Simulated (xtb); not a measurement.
## CH10Sn3: geometry relaxation (part 1 of 4)

- system: CH10Sn3 (HC(SnH3)3)
- method: GFN2-xTB (xtb 6.7.1)

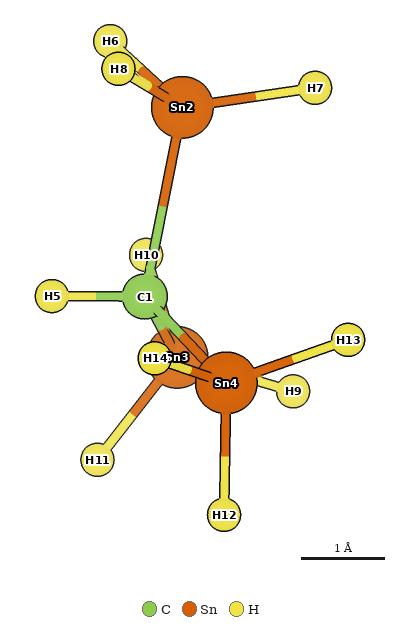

Fig. 1: The structure as given in the input (ball-and-stick view, seen at an oblique angle; atoms are numbered from 1 in the order of the input). Sticks mark near contacts. Bond lengths as drawn: C–H 1.14 Å, C–Sn 2.08 to 2.34 Å and H–Sn 1.47 to 1.83 Å.

**Input file (struc.xyz)**
```
14
HC(SnH3)3
C     -0.39064    -0.15592     0.28383
Sn     1.25788     1.20433     1.24433
Sn    -1.51120     0.89526    -1.22035
Sn     0.44494    -1.93806    -0.37991
H     -1.06682    -0.31864     1.18449
H      0.47312     2.66674     1.78496
H      2.44692     1.45520     0.16431
H      1.70166     0.38187     2.65952
H     -0.83803     0.75731    -2.51649
H     -1.64679     2.54627    -0.75018
H     -2.91942     0.17853    -1.23532
H     -0.54171    -2.82689    -1.29017
H      1.90779    -1.82787    -1.03696
H      0.80920    -2.99118     1.07732
```

**File .CHRG**
```
0
```

**File .UHF**
```
0
```

Run as:
```bash
xtb struc.xyz --gfn 2 -o sloppy | tee run.log
```

**What the program printed**
```
* xtb version 6.7.1
   ID    Z sym.   atoms
    1    6 C      1
    2   50 Sn     2-4
    3    1 H      5-14

           -------------------------------------------------
          |                Calculation Setup                |
           -------------------------------------------------

          program call               : xtb struc.xyz --gfn 2 -o sloppy
          coordinate file            : struc.xyz
          omp threads                :                     1

molecular fragmentation (1/2 indicates fragments):
11111112112122
# atoms in fragment 1/2:    10     4
 fragment masses (1/2) :      374.19        4.03
CMA distance (Bohr)    :   2.385
constraining FC (au)   :  0.0500

           -------------------------------------------------
          |                 G F N 2 - x T B                 |
           -------------------------------------------------

      * Hamiltonian:
        H0-scaling (s, p, d)           1.850000    2.230000    2.230000
        zeta-weighting                 0.500000
      * Dispersion:
        s8                             2.700000
        a1                             0.520000
        a2                             5.000000
        s9                             5.000000
      * Repulsion:
        kExp                           1.500000    1.000000
        rExp                           1.000000
      * Coulomb:
        alpha                          2.000000
        third order                    shell-resolved
        anisotropic                    true
        a3                             3.000000
        a5                             4.000000
        cn-shift                       1.200000
        cn-exp                         4.000000
        max-rad                        5.000000

          ...................................................
          :                      SETUP                      :
          :.................................................:
          :  # basis functions                  44          :
          :  # atomic orbitals                  41          :
          :  # shells                           21          :
          :  # electrons                        26          :
          :  max. iterations                   250          :
          :  Hamiltonian                  GFN2-xTB          :
          :  restarted?                      false          :
          :  GBSA solvation                  false          :
          :  PC potential                    false          :
          :  electronic temp.          300.0000000     K    :
          :  accuracy                    1.0000000          :
          :  -> integral cutoff          0.2500000E+02      :
          :  -> integral neglect         0.1000000E-07      :
          :  -> SCF convergence          0.1000000E-05 Eh   :
          :  -> wf. convergence          0.1000000E-03 e    :
          :  Broyden damping             0.4000000          :
          :  net charge                          0          :
          :  unpaired electrons                  0          :
          ...................................................

 iter      E             dE          RMSdq      gap      omega  full diag
   1    -13.3617250 -0.133617E+02  0.957E+00    5.00       0.0  T
   2    -13.3254437  0.362813E-01  0.108E+01    5.32       1.0  T
   3    -13.4216348 -0.961911E-01  0.862E+00    5.33       1.0  T
   4    -13.4610634 -0.394286E-01  0.202E+00    5.15       1.0  T
   5    -13.4691858 -0.812237E-02  0.733E-01    5.13       1.0  T
   6    -13.4694345 -0.248635E-03  0.424E-01    5.14       1.0  T
   7    -13.4695127 -0.782192E-04  0.264E-01    5.14       1.0  T
   8    -13.4698043 -0.291588E-03  0.668E-02    5.13       1.0  T
   9    -13.4698065 -0.222214E-05  0.373E-02    5.13       1.0  T
  10    -13.4698078 -0.126950E-05  0.250E-02    5.13       1.1  T
  11    -13.4698081 -0.324683E-06  0.851E-03    5.13       3.1  T
  12    -13.4698083 -0.178968E-06  0.339E-03    5.13       7.9  T
  13    -13.4698083 -0.670212E-08  0.171E-03    5.13      15.7  T
  14    -13.4698083 -0.172241E-08  0.489E-04    5.13      54.7  T
  15    -13.4698083 -0.229663E-09  0.437E-05    5.13     611.7  T

   *** convergence criteria satisfied after 15 iterations ***

         #    Occupation            Energy/Eh            Energy/eV
      -------------------------------------------------------------
         1        2.0000           -0.7791780             -21.2025
       ...           ...                  ...                  ...
         7        2.0000           -0.4662828             -12.6882
         8        2.0000           -0.4603316             -12.5263
         9        2.0000           -0.4553268             -12.3901
        10        2.0000           -0.4494707             -12.2307
        11        2.0000           -0.4369225             -11.8893
        12        2.0000           -0.4148308             -11.2881
        13        2.0000           -0.4120676             -11.2129 (HOMO)
        14                         -0.2236282              -6.0852 (LUMO)
        15                         -0.1870383              -5.0896
        16                         -0.1852371              -5.0406
        17                         -0.1756622              -4.7800
        18                         -0.1742458              -4.7415
       ...                                ...                  ...
        41                          0.9739860              26.5035
      -------------------------------------------------------------
                  HL-Gap            0.1884394 Eh            5.1277 eV
             Fermi-level           -0.3178479 Eh           -8.6491 eV

 SCC (total)                   0 d,  0 h,  0 min,  0.011 sec
 SCC setup                      ...        0 min,  0.000 sec (  1.378%)
 Dispersion                     ...        0 min,  0.000 sec (  0.473%)
 classical contributions        ...        0 min,  0.000 sec (  0.178%)
 integral evaluation            ...        0 min,  0.002 sec ( 13.251%)
 iterations                     ...        0 min,  0.006 sec ( 52.978%)
 molecular gradient             ...        0 min,  0.003 sec ( 30.438%)
 printout                       ...        0 min,  0.000 sec (  1.208%)

         :::::::::::::::::::::::::::::::::::::::::::::::::::::
         ::                     SUMMARY                     ::
         :::::::::::::::::::::::::::::::::::::::::::::::::::::
         :: total energy             -13.388459240713 Eh    ::
         :: gradient norm              0.153182784879 Eh/a0 ::
         :: HOMO-LUMO gap              5.127696275178 eV    ::
         ::.................................................::
         :: SCC energy               -13.469772110179 Eh    ::
         :: -> isotropic ES            0.005450715668 Eh    ::
         :: -> anisotropic ES          0.000421532343 Eh    ::
         :: -> anisotropic XC          0.002931622544 Eh    ::
         :: -> dispersion             -0.010922431902 Eh    ::
         :: repulsion energy           0.081312869467 Eh    ::
         :: add. restraining           0.000000000000 Eh    ::
         :: total charge              -0.000000000000 e     ::
         :::::::::::::::::::::::::::::::::::::::::::::::::::::

      -----------------------------------------------------------
     |                   =====================                   |
     |                        A N C O P T                        |
     |                   =====================                   |
     |               Approximate Normal Coordinate               |
     |                Rational Function Optimizer                |
      -----------------------------------------------------------
      -----------------------------------------------------------
     |                   =====================                   |
     |                        A N C O P T                        |
     |                   =====================                   |
     |               Approximate Normal Coordinate               |
     |                Rational Function Optimizer                |
      -----------------------------------------------------------

          ...................................................
          :                      SETUP                      :
          :.................................................:
          :   optimization level            sloppy          :
          :   max. optcycles                   200          :
          :   ANC micro-cycles                  20          :
          :   degrees of freedom                36          :
          :.................................................:
          :   RF solver                   davidson          :
          :   write xtbopt.log                true          :
          :   linear?                        false          :
          :   energy convergence         0.1000000E-03 Eh   :
          :   grad. convergence          0.6000000E-02 Eh/α :
          :   maxmium RF displ.          1.0000000          :
          :   Hlow (freq-cutoff)         0.1000000E-01      :
          :   Hmax (freq-cutoff)         5.0000000          :
          :   S6 in model hess.         20.0000000          :
          ...................................................

generating ANC from exact Hessian ...
Using Lindh-Hessian (1995)
 Shifting diagonal of input Hessian by    1.1770992857996097E-002
 Lowest  eigenvalues of input Hessian
    0.010000    0.011209    0.011361    0.011404    0.011426    0.000000
    0.000000    0.000000    0.000000    0.000000    0.000000    0.011965
    0.012364    0.012663    0.012756    0.013244    0.013459    0.013514
 Highest eigenvalues
    0.281876    0.315866    0.322488    0.356981    0.527371    0.769201

........................................................................
.............................. CYCLE    1 ..............................
........................................................................

 iter      E             dE          RMSdq      gap      omega  full diag
   1    -13.4698083 -0.134698E+02  0.254E-05    5.13       0.0  T
   2    -13.4698083  0.657252E-13  0.930E-06    5.13    2873.3  T
   3    -13.4698083 -0.214939E-12  0.175E-05    5.13    1528.3  T
     SCC iter.                  ...        0 min,  0.002 sec
     gradient                   ...        0 min,  0.004 sec
 * total energy  :   -13.3884592 Eh     change       -0.1648459E-11 Eh
   gradient norm :     0.1531805 Eh/α   predicted     0.0000000E+00 (-100.00%)
   displ. norm   :     0.4906202 α      lambda       -0.6256647E-01
   maximum displ.:     0.2268709 α      in ANC's #28, #24, #35, ...

........................................................................
.............................. CYCLE    2 ..............................
........................................................................

 iter      E             dE          RMSdq      gap      omega  full diag
   1    -13.4826651 -0.134827E+02  0.212E+00    5.75       0.0  T
   2    -13.4851268 -0.246168E-02  0.146E+00    5.78       1.0  T
   3    -13.4815847  0.354212E-02  0.105E+00    5.72       1.0  T
   4    -13.4858562 -0.427151E-02  0.327E-01    5.75       1.0  T
   5    -13.4859992 -0.142998E-03  0.190E-01    5.74       1.0  T
   6    -13.4861432 -0.144063E-03  0.998E-02    5.75       1.0  T
   7    -13.4861480 -0.477874E-05  0.538E-02    5.75       1.0  T
   8    -13.4861515 -0.342766E-05  0.339E-02    5.75       1.0  T
   9    -13.4861523 -0.836626E-06  0.132E-02    5.75       2.0  T
  10    -13.4861524 -0.108080E-06  0.752E-03    5.75       3.6  T
  11    -13.4861524 -0.223044E-07  0.429E-03    5.75       6.2  T
  12    -13.4861524 -0.105899E-07  0.144E-03    5.75      18.6  T
  13    -13.4861524 -0.112527E-08  0.421E-04    5.75      63.4  T
  14    -13.4861524 -0.109818E-09  0.675E-05    5.75     395.8  T
     SCC iter.                  ...        0 min,  0.006 sec
     gradient                   ...        0 min,  0.003 sec
 * total energy  :   -13.4191510 Eh     change       -0.3069178E-01 Eh
   gradient norm :     0.0278086 Eh/α   predicted    -0.3881337E-01 (  26.46%)
   displ. norm   :     0.3892378 α      lambda       -0.5666243E-02
   maximum displ.:     0.1582091 α      in ANC's #1, #20, #19, ...

........................................................................
.............................. CYCLE    3 ..............................
........................................................................

 iter      E             dE          RMSdq      gap      omega  full diag
   1    -13.4870749 -0.134871E+02  0.138E+00    5.89       0.0  T
   2    -13.4873095 -0.234623E-03  0.862E-01    5.87       1.0  T
   3    -13.4863044  0.100518E-02  0.674E-01    5.84       1.0  T
   4    -13.4874682 -0.116384E-02  0.878E-02    5.85       1.0  T
   5    -13.4874372  0.309801E-04  0.108E-01    5.85       1.0  T
   6    -13.4874823 -0.450254E-04  0.690E-02    5.85       1.0  T
   7    -13.4874858 -0.359198E-05  0.315E-02    5.85       1.0  T
   8    -13.4874868 -0.909616E-06  0.169E-02    5.85       1.6  T
   9    -13.4874871 -0.292449E-06  0.654E-03    5.85       4.1  T
  10    -13.4874871 -0.222039E-07  0.249E-03    5.85      10.7  T
  11    -13.4874871 -0.409455E-08  0.227E-03    5.85      11.8  T
  12    -13.4874871 -0.292024E-08  0.805E-04    5.85      33.2  T
  13    -13.4874871 -0.429543E-09  0.146E-04    5.85     183.5  T
     SCC iter.                  ...        0 min,  0.004 sec
     gradient                   ...        0 min,  0.003 sec
 * total energy  :   -13.4203624 Eh     change       -0.1211352E-02 Eh
   gradient norm :     0.0175969 Eh/α   predicted    -0.3262354E-02 ( 169.31%)
   displ. norm   :     0.2416743 α      lambda       -0.2584280E-02
   maximum displ.:     0.1329938 α      in ANC's #1, #15, #9, ...

........................................................................
.............................. CYCLE    4 ..............................
........................................................................

 iter      E             dE          RMSdq      gap      omega  full diag
   1    -13.4886595 -0.134887E+02  0.939E-01    5.85       0.0  T
   2    -13.4885466  0.112820E-03  0.635E-01    5.81       1.0  T
   3    -13.4878630  0.683617E-03  0.578E-01    5.85       1.0  T
   4    -13.4893034 -0.144040E-02  0.142E-01    5.83       1.0  T
   5    -13.4892900  0.134310E-04  0.990E-02    5.83       1.0  T
   6    -13.4893278 -0.377778E-04  0.580E-02    5.83       1.0  T
   7    -13.4893318 -0.399570E-05  0.238E-02    5.83       1.1  T
   8    -13.4893327 -0.885556E-06  0.361E-03    5.82       7.4  T
   9    -13.4893327 -0.987256E-08  0.194E-03    5.82      13.8  T
  10    -13.4893327 -0.327561E-08  0.564E-04    5.82      47.4  T
  11    -13.4893327 -0.199325E-10  0.328E-04    5.82      81.6  T
     SCC iter.                  ...        0 min,  0.004 sec
     gradient                   ...        0 min,  0.003 sec
 * total energy  :   -13.4210278 Eh     change       -0.6653944E-03 Eh
   gradient norm :     0.0115956 Eh/α   predicted    -0.1367612E-02 ( 105.53%)
   displ. norm   :     0.2089693 α      lambda       -0.1395200E-02
   maximum displ.:     0.1033681 α      in ANC's #12, #15, #21, ...

........................................................................
.............................. CYCLE    5 ..............................
........................................................................
```

Cost: the xtb run behind this (14 atoms in its input) took 0.18 s (wall time) on one thread of Intel Xeon at 2.7 GHz. The host was shared, so the time is rough.
